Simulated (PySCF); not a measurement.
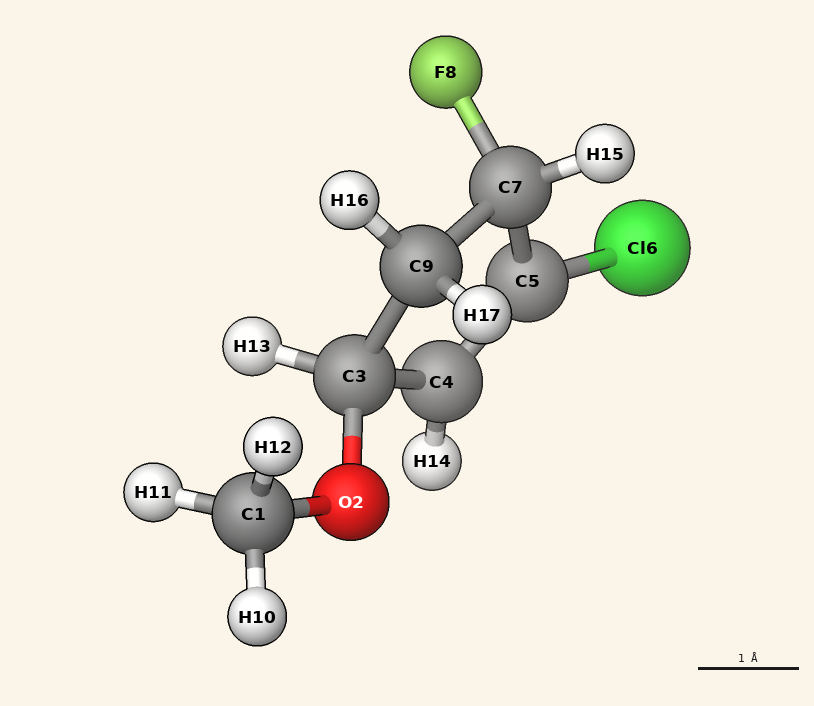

The atoms are numbered. Geometry: an end point of a reaction path computed with GFN2-xTB.

What are the angles O2–C1–H11, O2–C3–C4, C3–C4–C5, C3–C9–H17, C4–C3–C9, C4–C3–H13, C4–C5–C7, C5–C4–H14, C5–C7–F8, C5–C7–C9, C5–C7–H15, C7–C9–H17?

```json
{"angle": "O2–C1–H11", "degrees": "111.1"}
{"angle": "O2–C3–C4", "degrees": "109.8"}
{"angle": "C3–C4–C5", "degrees": "111.6"}
{"angle": "C3–C9–H17", "degrees": "108.4"}
{"angle": "C4–C3–C9", "degrees": "103.4"}
{"angle": "C4–C3–H13", "degrees": "109.6"}
{"angle": "C4–C5–C7", "degrees": "112.3"}
{"angle": "C5–C4–H14", "degrees": "127.1"}
{"angle": "C5–C7–F8", "degrees": "110.0"}
{"angle": "C5–C7–C9", "degrees": "103.2"}
{"angle": "C5–C7–H15", "degrees": "113.8"}
{"angle": "C7–C9–H17", "degrees": "109.7"}
```

Timing: the PBE0/pcSseg-1 NMR shielding run behind this (17 atoms in its input) took 31 s (wall time) on one thread of Intel Xeon at 2.6 GHz, with a peak memory of 0.9 GiB. The host was shared with other jobs.
